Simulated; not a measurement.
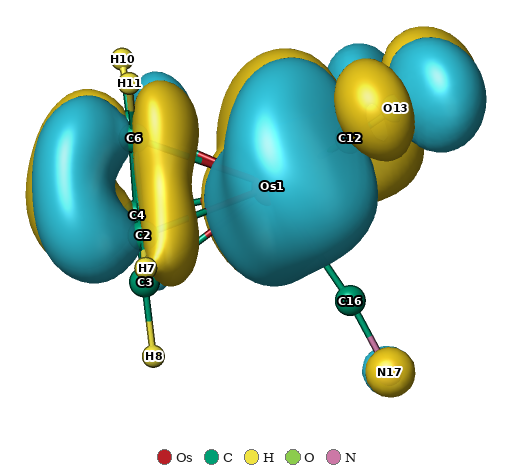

Figure 1: C8H5NO2Os. The LUMO at ±0.06 Å⁻³ᐟ² (yellow and cyan are the two phases), seen across its widest extent.

Geometry: PBE-D4/def2-SVP; core potentials replace the inner electrons of Os.

All numbers below come from RKS PBE0-D4/def2-TZVP.

```
atom    x (Å)    y (Å)    z (Å)
  Os   0.0626   0.0996  -0.6556
   C   0.7069  -1.0067   1.2701
   C  -0.7281  -0.9898   1.2378
   C  -1.1728   0.3685   1.2917
   C   0.0010   1.2140   1.3619
   C   1.1543   0.3666   1.3496
   H   1.3425  -1.8992   1.2645
   H  -1.3745  -1.8709   1.1389
   H  -2.2156   0.7059   1.2969
   H   0.0040   2.3078   1.4422
   H   2.1978   0.6994   1.4130
   C   1.5771   0.0170  -1.7766
   O   2.5418  -0.0317  -2.4241
   C  -0.7156   1.4019  -1.7789
   O  -1.2102   2.2312  -2.4267
   C  -0.8134  -1.3549  -1.7391
   N  -1.3578  -2.2587  -2.2656
```

**Where does this orbital lie, and at what energy?**

Its weight (Hirshfeld) is mainly on Os1 (about 20 %), C14 (about 20 %), C12 (about 20 %), O15 (about 10 %) and O13 (about 10 %). Its energy is −1.42 eV.

The PBE0-D4/def2-TZVP single point behind this (17 atoms in its input) took 2.7 s on one NVIDIA H100 GPU, with 2 threads of AMD EPYC 7R13. Command: `dft run in.yaml --threads 2 --pin off --events-out ev --progress --plain --max-ram 22528MiB --backend cuda --devices 0, --max-vram 18GiB`. The host and GPU were shared, so the time is rough. The program was a development build.
